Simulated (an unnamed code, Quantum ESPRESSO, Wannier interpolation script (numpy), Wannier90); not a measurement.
# 1T NiSe2 monolayer: spin Hall conductivity from Wannier functions

How well does 1T NiSe2 monolayer turn a charge current into a spin current?

Program: the unnamed code. Level of theory: PBE, plane waves, spinors with spin–orbit coupling; Wannier interpolation. Results are calculated unless marked as measured.

## 1. The structure

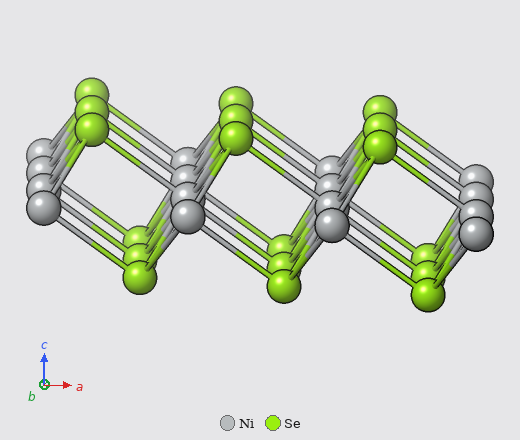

Start, viewed nearly edge on; nickel light grey, selenium green. 3×3×1 cells are drawn. Some periodic images of atoms are drawn too.

The cell holds 3 atoms: 1 Ni and 2 Se. Its edges and angles: a = 3.348 Å, b = 3.348 Å, c = 15.820 Å, α = 90.0°, β = 90.0°, γ = 120.0°. own sheet built from covalent radii, 13 A of vacuum; start for a relaxation. Vacuum lies along c.

 

## 2. Coarse relaxation

The built sheet is only a guess, so atoms and in-plane cell are relaxed first, cheaply: no spin–orbit coupling and a coarse mesh. The height of the cell is held.

input.yaml reads:

```yaml
crystal:
  lattice:
    - [3.34768, 0.0, 0.0]
    - [-1.67384, 2.899176, 0.0]
    - [0.0, 0.0, 15.82]
  atoms:
    - { symbol: Ni, position: [0.0, 0.0, 0.5] }
    - { symbol: Se, position: [0.33333333, 0.66666667, 0.58899497] }
    - { symbol: Se, position: [0.66666667, 0.33333333, 0.41100503] }
kpoints:
  mp_grid: { grid: [6, 6, 1] }
scf:
  occupations: { method: fermi_dirac, width: 0.05 }
  max_iter: 100
hamiltonian:
  xc: pbe
relax:
  adjacent_minimum: "off"
  f_tol: 0.05
  max_steps: 40
  cell: { fix: [c, alpha, beta] }
```

Run with:

```
dft run input.yaml --threads 4 --pin off --max-ram 10240MiB --backend cpu --events-out ev --progress --plain --runs-dir out
```

Numbers of over 12 decimals in the logs are rounded to 6 here.

The program printed:

```text
Engine: dft, aarch64-unknown-linux-gnu
Pseudopotentials: kind: paw
Pseudopotential: Ni, paw, valence charge 18, recommended cutoff 420 eV (normal), Ni.paw
Pseudopotential: Se, paw, valence charge 16, recommended cutoff 420 eV (normal), Se.paw
Functional definition: PBE
  parameter kappa = 0.804
  parameter beta = 0.066725
  exchange = pbe_x(kappa = kappa, mu = beta*pi^2/3)
[...]
F+E_penalty+E_count = -16778.59165756 eV   max|allowed force component| = 8.823e-3 eV/Å   (the final SCF, on the basis selected at the relaxed cell)
  cell:  # Å, volume = 172.1437 Å³
    - [3.544680, 0.0, 0]
    - [-1.772340, 3.069783, 0]
    - [0, 0, 15.82]
  atoms:
    - { symbol: Ni, position: [0, 0, 0.500000] }
    - { symbol: Se, position: [0.333333, 0.666667, 0.578113] }
    - { symbol: Se, position: [0.666667, 0.333333, 0.421887] }
[key lines of the parts left out:]
SCF converged after 8 iterations
Free energy (F): -16778.591658 eV
Fermi energy:    0.386775 eV
P = ⅓ Tr σ = 0.0054 GPa (0.054 kbar)
```

It took 4.7 s on 4 threads of Arm Neoverse V2, shared host; peak memory 0.46 GiB.

Relaxation path:

| step | energy less that of the first step (eV) | largest force component (eV/Å) | pressure (GPa) | volume (Å³) |
| --- | --- | --- | --- | --- |
| 1 | 0.0000 | 0.3086 | 0.59 | 153.54 |
| 2 | -0.1390 | 0.2820 | 0.15 | 164.43 |
| 3 | -0.1191 | 0.4686 | -0.01 | 180.33 |
| 4 | -0.1764 | 0.0215 | 0.01 | 171.35 |
| 5* | -0.1782 | 0.0228 | 0.03 | 171.35 |
| 6 | -0.1784 | 0.0088 | 0.01 | 172.14 |
| 7* | -0.1784 | 0.0088 | 0.01 | 172.14 |

Relaxation steps marked * repeat the geometry before them on a plane-wave basis chosen anew for their cell, so energy and pressure can jump there. Relaxation step 3 was tried and not accepted.

The run keeps the 12 symmetry operations that it works with, so distortions that break them were not tested.

| cell as run | before | after | change |
| --- | --- | --- | --- |
| a (Å) | 3.348 | 3.545 | +5.9 % |
| b (Å) | 3.348 | 3.545 | +5.9 % |

The atoms that moved most (Å, along periodic axes as changes of fractional coordinates times the final cell, across vacuum about the mean position):

| atom | dx | dy | dz | length |
| --- | --- | --- | --- | --- |
| Se2 | 0.000 | 0.000 | -0.172 | 0.172 |
| Se3 | 0.000 | 0.000 | 0.172 | 0.172 |

Final coordinates:

```xyz
3
Lattice="3.5447 0.0000 0.0000 -1.7723 3.0698 0.0000 0.0000 0.0000 15.8200" Properties=species:S:1:pos:R:3
Ni    0.0000    0.0000    7.9100
Se    0.0000    2.0465    9.1457
Se    1.7723    1.0233    6.6743
```

## 3. Relaxation

A finer mesh and a tighter force limit carry the relaxation on; a new start also renews the basis for the changed cell.

input.yaml reads:

```yaml
crystal:
  lattice:
    - [3.5446802136, 0.0, 0.0]
    - [-1.7723401068, 3.0697831132, 0.0]
    - [0.0, 0.0, 15.82]
  atoms:
    - { symbol: Ni, position: [0.0, 0.0, 0.5] }
    - { symbol: Se, position: [0.3333333333, 0.6666666667, 0.5781127131] }
    - { symbol: Se, position: [0.6666666667, 0.3333333333, 0.4218872869] }
kpoints:
  mp_grid: { grid: [8, 8, 1] }
scf:
  occupations: { method: fermi_dirac, width: 0.05 }
  max_iter: 100
hamiltonian:
  xc: pbe
relax:
  adjacent_minimum: "off"
  f_tol: 0.01
  max_steps: 60
  cell: { fix: [c, alpha, beta] }
```

The program printed:

```text
[...]
Crystal: 3 atoms, lattice volume = 172.144 Å³
Basis set: ecut = 420 eV, 3287 PW (Γ), exchange–correlation on 48×48×216 points (8 copies of the dense FFT grid, shifted against one another)
Bands: 30, of which v1, the nominal top of the filled ones, is band 25 counted from 1 (24 counted from 0)
Symmetry: 12 space group operations
[...]
k-points: 10 of 64
[...]
-0.000000       0.000000      -0.006930
  P = ⅓ Tr σ = -0.0086 GPa (-0.086 kbar)
--- Relaxed structure (3 steps of the walk, 3 accepted, 1 SCFs on fresh bases) ---
[...]
cell:  # Å, volume = 171.3238 Å³
    - [3.536229, 0.0, 0]
    - [-1.768114, 3.062464, 0]
    - [0, 0, 15.82]
  atoms:
    - { symbol: Ni, position: [0, 0, 0.500000] }
    - { symbol: Se, position: [0.333333, 0.666667, 0.578559] }
    - { symbol: Se, position: [0.666667, 0.333333, 0.421441] }
[key lines of the parts left out:]
SCF converged after 6 iterations
Free energy (F): -16778.617711 eV
Fermi energy:    0.354056 eV
```

Wall time 2.8 s (4 threads); peak memory 0.47 GiB.

The steps of the relaxation:

| step | energy less that of the first step (eV) | largest force component (eV/Å) | pressure (GPa) | volume (Å³) |
| --- | --- | --- | --- | --- |
| 1 | 0.0000 | 0.0251 | -0.04 | 172.14 |
| 2 | -0.0004 | 0.0133 | -0.03 | 171.35 |
| 3 | -0.0004 | 0.0031 | -0.01 | 171.32 |
| 4* | -0.0004 | 0.0031 | -0.01 | 171.32 |

Relaxation steps marked * repeat the geometry before them on a plane-wave basis chosen anew for their cell, so energy and pressure can jump there.

The run keeps the 12 symmetry operations that it works with, so distortions that break them were not tested.

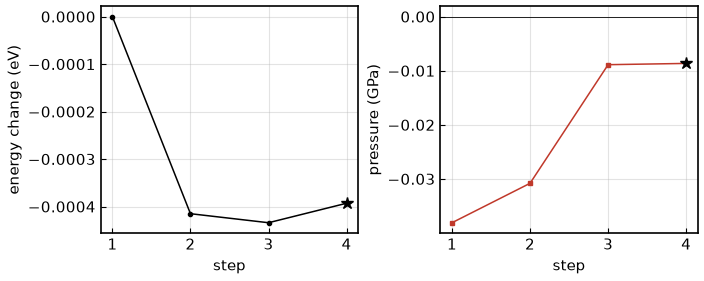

Energy and pressure along the relaxation. Stars mark steps on a basis chosen anew.

| cell as run | before | after | change |
| --- | --- | --- | --- |
| a (Å) | 3.545 | 3.536 | -0.2 % |
| b (Å) | 3.545 | 3.536 | -0.2 % |

The relaxed structure:

```xyz
3
Lattice="3.5362 0.0000 0.0000 -1.7681 3.0625 0.0000 0.0000 0.0000 15.8200" Properties=species:S:1:pos:R:3
Ni    0.0000    0.0000    7.9100
Se    0.0000    2.0416    9.1528
Se    1.7681    1.0208    6.6672
```

## 4. SCF on spinors

Without spin–orbit coupling the spin Hall conductivity of a non-magnetic crystal vanishes, so the run uses two-component states. It also sets the energy scale for the windows of the Wannier step. A path through the zone is solved too, as a test for the model.

input.yaml reads:

```yaml
crystal:
  lattice:
    - [3.536228735, 0.0, 0.0]
    - [-1.7681143675, 3.0624639181, 0.0]
    - [0.0, 0.0, 15.82]
  atoms:
    - { symbol: Ni, position: [0.0, 0.0, 0.5] }
    - { symbol: Se, position: [0.3333333333, 0.6666666667, 0.5785592583] }
    - { symbol: Se, position: [0.6666666667, 0.3333333333, 0.4214407417] }
kpoints:
  mp_grid: { grid: [7, 7, 1] }
  band_path:
    path:
      - [0.0, 0.0, 0.0]
      - [0.5, 0.0, 0.0]
      - [0.3333333333, 0.3333333333, 0.0]
      - [0.0, 0.0, 0.0]
    npoints: 15
scf:
  occupations: { method: fermi_dirac, width: 0.05 }
  n_extra_bands: 8
  max_iter: 120
hamiltonian:
  xc: pbe
magnetization:
  noncollinear: true
  spin_orbit: true
output:
  write_bands: true
  eigenvalues: true
checkpoint:
  write: ck
```

The program printed:

```text
[...]
non-collinear run that drives no moment, with spin-orbit: no starting moment large enough to seed its density (crystal.atoms[].spin), no starting occupations that ask for one, no magnetisation constraint and no magnetic field, so the semilocal B_xc is pinned to zero
Crystal: 3 atoms, lattice volume = 171.324 Å³
Basis set: ecut = 420 eV, 3287 PW (Γ)
Bands: 58, of which v1, the nominal top of the filled ones, is band 50 counted from 1 (49 counted from 0)
Symmetry: 12 space group operations + 12 with time reversal
[...]
k-points: 8 of 49
Projection manifold: j_resolved (fully-relativistic pseudo-atomic orbitals)
[...]
SCF iter   1: F=—  HF=-16780.278933 eV  |F-HF|=—  |Δ(HF+E_count)|=         —  Δρ=6.82e-2  dr2=8.93e0  dr2_m=0.00e0 (ungated)  ethr=3.10e-3  |M|=0.00e0 ∫|m|=0.00e0 μB  |m|>n=0.0e0 m-floor=0.0e0 τ_xc=0.0e0  β_m=1.00  ⟨swp⟩=11.0  Hψ=1233  notcnv=0
[...]
spin=Noncollinear: LDOS preconditioning applied to the charge; magnetization (m_x, m_y, m_z) channels mix plain (no charge-response kernel on spin).
SCF iter   2: F=—  HF=-16780.217330 eV  |F-HF|=—  |Δ(HF+E_count)|=   6.16e-2  Δρ=9.56e-2  dr2=1.33e1  dr2_m=0.00e0 (ungated)  ethr=3.10e-3  |M|=0.00e0 ∫|m|=0.00e0 μB  |m|>n=0.0e0 m-floor=0.0e0 τ_xc=0.0e0  β_m=0.38  ⟨swp⟩=4.4  Hψ=546  notcnv=0
[...]
spin=Noncollinear: Resta preconditioning applied to the charge; magnetization (m_x, m_y, m_z) channels mix plain (no charge-response kernel on spin).
SCF iter   3: F=—  HF=-16779.313822 eV  |F-HF|=—  |Δ(HF+E_count)|=   9.04e-1  Δρ=2.03e-2  dr2=7.25e-1  dr2_m=0.00e0 (ungated)  ethr=3.10e-3  |M|=0.00e0 ∫|m|=0.00e0 μB  |m|>n=0.0e0 m-floor=0.0e0 τ_xc=0.0e0  β_m=0.35  ⟨swp⟩=3.1  Hψ=392  notcnv=0  defer=10
[...]
SCF iter  10: F=-16779.260167 eV  HF=-16779.260167 eV  |F-HF|=3.76e-8  |Δ(HF+E_count)|=   1.45e-7  Δρ=7.82e-6  dr2=5.98e-8  dr2_m=0.00e0 (ungated)  ethr=2.00e-10  |M|=0.00e0 ∫|m|=0.00e0 μB  |m|>n=0.0e0 m-floor=0.0e0 τ_xc=0.0e0  ⟨swp⟩=7.0  Hψ=949  notcnv=0
SCF 1 converged in 10 iterations: F = -16779.260167 eV  dr2 = 5.98e-8
[...]
NSCF: frozen V_eff on 46 k-points
SCF converged after 10 iterations
Magnetization: |M| = 0.0000 μB,  M = (+0.0000, +0.0000, +0.0000) μB
Absolute magnetization: 0.0000 μB (∫|m|)
  site 0: m = (+0.0000, +0.0000, +0.0000) μB, |m| = 0.0000 μB  (R = 0.99 Å)
  site 1: m = (+0.0000, +0.0000, +0.0000) μB, |m| = 0.0000 μB  (R = 0.99 Å)
  site 2: m = (+0.0000, +0.0000, +0.0000) μB, |m| = 0.0000 μB  (R = 0.99 Å)
Free energy (F): -16779.260167 eV
[...]
Internal energy: -16779.254819 eV  (E = F + TS)
E sigma→0 (E₀):  -16779.257493 eV
Entropy (-TS):   -0.005348 eV (-1.783 meV/atom)
Fermi energy:    0.448356 eV
[...]
--- Band table (eV; the first three rows and the last of 8) ---
  k-point 0: bands = [... 46 lower, 0.1486, 0.1486, 0.4381, 0.4381, 1.7374, 1.7374, 1.9216, 1.9216, ... 4 higher]
  k-point 1: bands = [... 46 lower, -0.2656, -0.2656, -0.0108, -0.0108, 0.8986, 0.8986, 1.7497, 1.7497, ... 4 higher]
  k-point 2: bands = [... 46 lower, -0.8994, -0.8994, -0.6094, -0.6094, 0.6684, 0.6684, 1.6775, 1.6775, ... 4 higher]
  k-point 7: bands = [... 46 lower, -1.5059, -1.5059, -1.1656, -1.1656, 0.5861, 0.5861, 1.0867, 1.0867, ... 4 higher]
```

Run time: 19 s. Hardware: 4 threads; peak memory 1 GiB.

Read from the output:

```
Fermi energy                      : 0.4484 eV
gap, the smaller of mesh and path : 0.039 eV
```

The run, held to time reversal, converged; its Fermi energy lies at 0.45 eV on this program's zero.

## 5. Topological invariants

The run restarts from the converged density, follows the filled states over planes of the zone, and reads parities where the symmetry of the state allows it.

input.yaml, the sections that differ from step 4:

```yaml
kpoints:
  mp_grid: { grid: [7, 7, 1] }
checkpoint:
  read: ck
output:
  topological_invariants: true
# crystal, scf, hamiltonian, magnetization: as in step 4
```

The program printed:

```text
[...]
Crystal: 3 atoms, lattice volume = 171.324 Å³
Basis set: ecut = 420 eV, 3287 PW (Γ)
Bands: 58, of which v1, the nominal top of the filled ones, is band 50 counted from 1 (49 counted from 0)
Symmetry: 12 space group operations + 12 with time reversal
[...]
k-points: 8 of 49
[...]
--- Topological invariants of the lowest 50 bands, as many as the electrons (of this functional, at the state reached) ---
  two sampled axes: the sheet's index is ν = 0
  bands 50 and 51 are separated throughout the plane, as estimated from the states at the SCF's k-points
  smallest direct gap kept (no minimum is searched for): 0.6090 eV, known to 9.6e-4 eV, at k = (0.0052, 0.7857, 0.0000) in reciprocal vectors
  plane       ν
  k3 = 0      0
[key lines of the parts left out:]
Converged-ψ floor refinement (derivative, response, wavefunction or occupation consumer): ⟨swp⟩=6.2  Hψ=1915  notcnv=0
SCF converged after 3 iterations
Magnetization: |M| = 0.0000 μB,  M = (+0.0000, +0.0000, +0.0000) μB
Free energy (F): -16779.260167 eV
Fermi energy:    0.448438 eV
```

The job ended after 24 s (4 threads; peak memory 1.1 GiB).

Planes of the zone:

| normal | place | result |
| --- | --- | --- |
| b3 | centre | ν = 0 |

Odd-parity filled bands at the time-reversal-invariant points:

| k | odd bands |
| --- | --- |
| (0.0, 0.0, 0.0) | 24 |
| (0.0, 0.5, 0.0) | 24 |
| (0.5, 0.0, 0.0) | 24 |
| (0.5, 0.5, 0.0) | 24 |

The Z₂ index is 0: no edge states are protected by time reversal.

[end of part 1 of 2]

[Logs and program files are shortened in this print: banners, set-up blocks, solver, clock and traceback lines can be left out without a mark of their own.]

[Logs are printed without paths, hosts, clocks, repeated set-up lines and the standing remarks that a program may print on its own settings, such as how far it seeks lower states.]

[Hosts, paths, dates, database ids (printed as entryN), source tags and the programs' standing remarks are cut or masked in the printed files.]

[Where a cell is said to come from a database of computed structures, the database is the Materials Project.]

[Lattice constants of own cells that a recipe calls measured were typed without a cited source.]

[This study's Quantum ESPRESSO runs used version 7.5.]
